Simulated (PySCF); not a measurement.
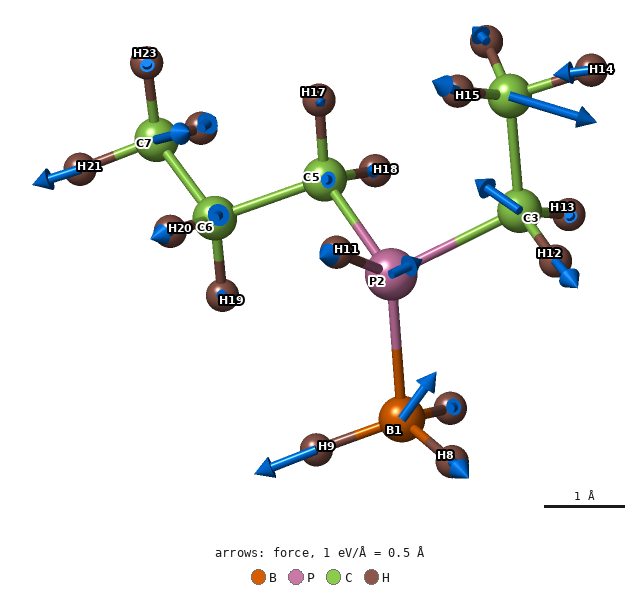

Starting geometry of C₅H₁₆BP with the computed forces as blue arrows. The picture is a ball-and-stick view, seen at a tilt.

The start comes from GFN2-xTB. Its atoms were then displaced at random by about 0.01 Å.

Computed with PBE0-D3(BJ)/def2-SVP geometry optimisation, gas phase in PySCF 2.14.0, density-fitted response routines. 

Is this structure relaxed? If not, where do the atoms go?

It isn't relaxed: the largest force vector, on a C atom, is 2.33 eV/Å. The final displacements have little in common with the starting forces (cosine between the two patterns 0.20). An H atom moves most after the best rigid fit: 0.21 Å. By element the largest moves are H 0.21 Å, C 0.11 Å, B 0.08 Å, P 0.04 Å. Near-neighbour distances that change, for instance: B–H 1.154 → 1.222 Å, C–H 1.064 → 1.100 Å, B–H 1.188 → 1.224 Å, C–H 1.136 → 1.100 Å. Bond angles that change, for instance: B–P–H 120.0° → 115.9°, H–C–H 111.6° → 107.8°, C–C–H 107.1° → 110.6°. The energy falls by 25.7 kJ/mol in 6 geometry steps.

Timing: the PBE0-D3(BJ)/def2-SVP geometry optimisation behind this (23 atoms in its input) took 1.7 min of wall time on one thread of Intel Xeon Platinum 8488C, with a peak memory of 0.75 GiB. The host was shared with other jobs.
